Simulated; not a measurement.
Atomic calculation for Sr⁺

- system: the strontium ion Sr⁺ in the configuration [Kr] 5s1 (high spin).
- method: scalar-relativistic Kohn-Sham, PBE, spin-polarised, spherical densities, finite nucleus (the in-house radial solver)

## Key numbers

```tsv
quantity	value
outcome	converged
total energy	−3179.2518 hartree
kinetic energy	3260.2212 hartree
electron–nucleus energy	−7648.0484 hartree
Hartree energy	1313.3572 hartree
exchange–correlation energy	−104.781801 hartree
radius at density 0.001 e/bohr³	4.47 bohr
SCF iterations	18
hardware	1 CPU thread, shared host
wall time	18 s
```

## Input
```
Z 38
configuration [Kr] 5s1 4d0 5p0 6s0 4f0
relativity scalar-relativistic
functional pbe,pbe
spin polarised
nucleus finite rms 4.224 fm
c 137.035999084
```

Energies in input and log are in hartree, lengths in bohr (the nuclear radius in fm).

## The program's output
```
1s      1   1.0000        -585.91113180
2s      1   1.0000         -79.53944356
2p      1   3.0000         -70.70139941
3s      1   1.0000         -12.50045229
3p      1   3.0000          -9.64799396
3d      1   5.0000          -4.93898973
4s      1   1.0000          -1.73617822
4p      1   3.0000          -1.07130594
5s      1   1.0000          -0.31886264
4d      1   0.0000          -0.25757742
5p      1   0.0000          -0.20942034
6s      1   0.0000          -0.10641368
4f      1   0.0000          -0.04695415
1s      2   1.0000        -585.91062323
2s      2   1.0000         -79.53906842
2p      2   3.0000         -70.70104134
3s      2   1.0000         -12.49977899
3p      2   3.0000          -9.64727339
3d      2   5.0000          -4.93818514
4s      2   1.0000          -1.73263588
4p      2   3.0000          -1.06587988
5s      2   0.0000          -0.28190145
4d      2   0.0000          -0.23601210
5p      2   0.0000          -0.16429391
6s      2   0.0000          -0.07785395
4f      2   0.0000          -0.03194869
Etot -3179.2518479317046
Ekin 3260.221155575632
Encl -7648.048434170612
Eh 1313.3572320495864
Exc -104.78180138631082
err 2.0150869476189124e-09
it 18
```

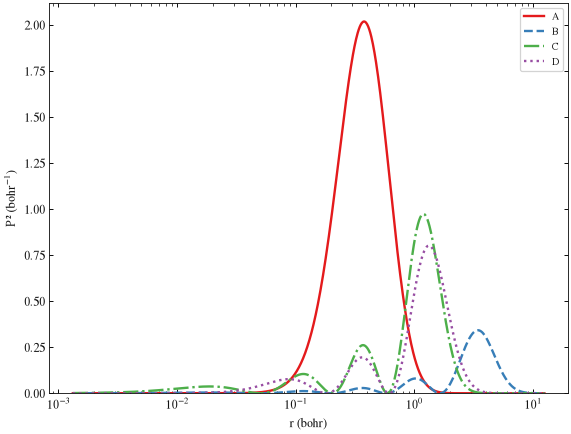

Fig. 1: The radial probability densities P² of 3d up, 4s up, 4p up and 5s up. A is 3d up; B is 5s up; C is 4s up; D is 4p up. 3d up: outer maximum at 0.377 bohr, ⟨r⟩ = 0.498 bohr, 0 nodes, eigenvalue −134.4 eV; 4s up: outer maximum at 1.19 bohr, ⟨r⟩ = 1.36 bohr, 3 nodes, eigenvalue −47.2 eV; 4p up: outer maximum at 1.33 bohr, ⟨r⟩ = 1.56 bohr, 2 nodes, eigenvalue −29.2 eV; 5s up: outer maximum at 3.44 bohr, ⟨r⟩ = 3.87 bohr, 4 nodes, eigenvalue −8.68 eV.

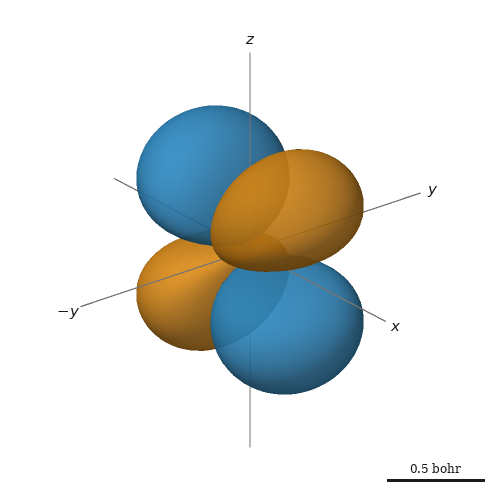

Fig. 2: The 3d(xz) orbital of up spin. The surface of constant |ψ| that holds about 80 % of the electron is drawn, orange where ψ is positive and blue where it is negative. The radial function comes from the spherical calculation and is multiplied by a real spherical harmonic; the overall sign is chosen so that the largest lobe of P(r) is positive; at the scalar-relativistic level it is the large component. It has the nodal planes xy and yz and no radial node. The maximum of P² lies at 0.377 bohr, ⟨r⟩ = 0.498 bohr, 90 % of the charge lies within 0.808 bohr, and the eigenvalue is −134.4 eV, with 5 electrons in the shell for this spin.

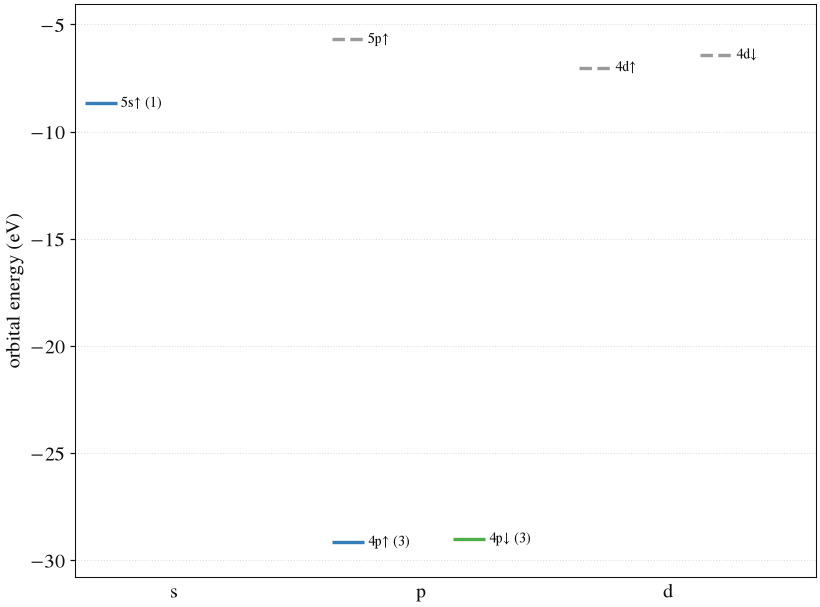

Fig. 3: The outer levels are drawn by angular momentum (occupations in brackets, up spins at the left of each column and down spins at the right, empty levels dashed). The highest occupied level is 5s up at −8.68 eV. From the top down the occupied levels run 5s up (−8.68 eV), 4p down (−29.0 eV), 4p up (−29.2 eV). The lowest empty level drawn is 4d up at −7.01 eV. The largest exchange splitting (down less up) among the shells drawn in both spins is that of 4d, 0.587 eV.

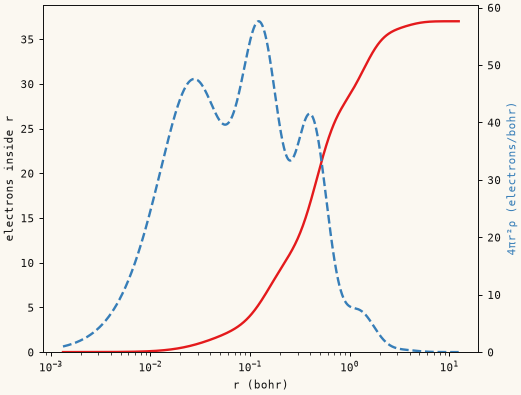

Fig. 4: The number of electrons inside radius r (solid) and the radial density 4πr²ρ (dashed). The count levels off at 37 electrons. Half of them lie within 0.446 bohr, 90 % within 1.66 bohr and 99 % within 4.20 bohr. The radial density has minima at 0.0563 and 0.253 bohr, where the count stands at 2.1 and 11.1; these part the shells that the density resolves.
